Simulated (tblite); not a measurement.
# Frequency calculation of AlNH3Cl3

The run: frequency calculation of AlNH3Cl3. Method and program: GFN2-xTB harmonic vibrations, gas phase (tblite 0.8.0).

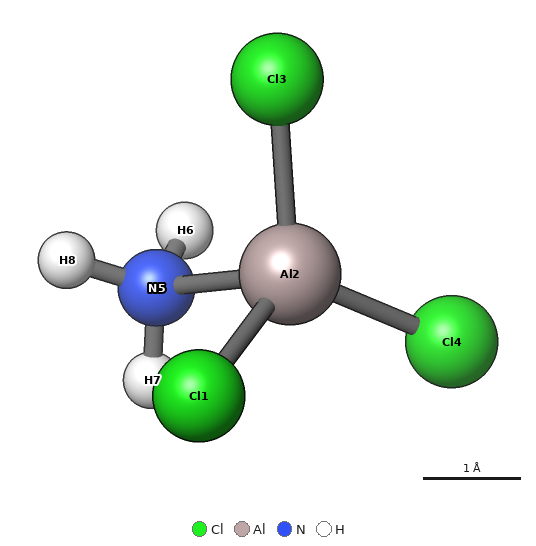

Figure 1. The input geometry (ball-and-stick view, seen at a tilt; atoms are numbered from 1 in the order of the input). Sticks mark near contacts. Bond lengths as drawn: Al–Cl 2.05 Å, Al–N 2.15 Å and H–N 1.02 Å.

**Input**
```
{"job": {"kind": "ir", "xc": "GFN2-xTB", "basis": "xTB"}, "charge": 0, "multiplicity": 1}
Cl     2.028800    -0.355530    -0.337644
Al     0.036582    -0.028018     0.028873
Cl    -0.667332     1.894104    -0.114848
Cl    -1.268364    -1.559116    -0.377568
N      0.072875    -0.197794     2.173696
H     -0.853287    -0.040544     2.563565
H      0.381388    -1.127598     2.446649
H      0.710590     0.482783     2.579571
```

The first line tells a small driver script what to run in tblite; the rest is the geometry in Å.

Launch command:
```bash
OMP_NUM_THREADS=1 python <driver script> task.json out
```

**Log**
```
mode    cm-1     km/mol
  1      95.7     10.63
  2      96.2     10.52
  3     104.4      0.02
  4     124.7      0.75
  5     125.0      0.82
  6     183.3     22.02
  7     324.0     19.45
  8     380.0     13.15
  9     434.5     39.76
 10     435.0     40.15
 11     571.9    161.39
 12     573.4    161.54
 13    1219.7    344.98
 14    1476.9     45.91
 15    1477.2     46.03
 16    3390.1    105.40
 17    3396.2     16.78
 18    3397.7     16.83
ZPE 106.503  H(298)-E 131.718  G(298)-E 18.848 kJ/mol  S 378.57 J/(mol K)
```

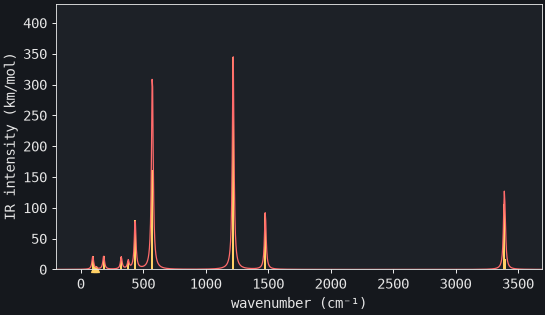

Figure 2. Harmonic infrared spectrum, unscaled: sticks (degenerate modes added up, dark ones marked on the axis) with a Lorentzian envelope of 16 cm⁻¹ full width, scaled to the tallest stick. 18 modes from 96 to 3398 cm⁻¹, none imaginary. The strongest line is at 1220 cm⁻¹ (345 km/mol).

**Results in brief**

```tsv
quantity	value
outcome	converged
total energy	−527.6954 eV
zero-point energy	25.4550 kcal/mol
hardware	1 CPU thread, shared host
peak memory	0.35 GiB
```

The GFN2-xTB harmonic vibrations run behind this (8 atoms in its input) took 0.23 s (wall time) on one thread of Arm Neoverse V2. The machine was shared with other jobs, which can slow a run.
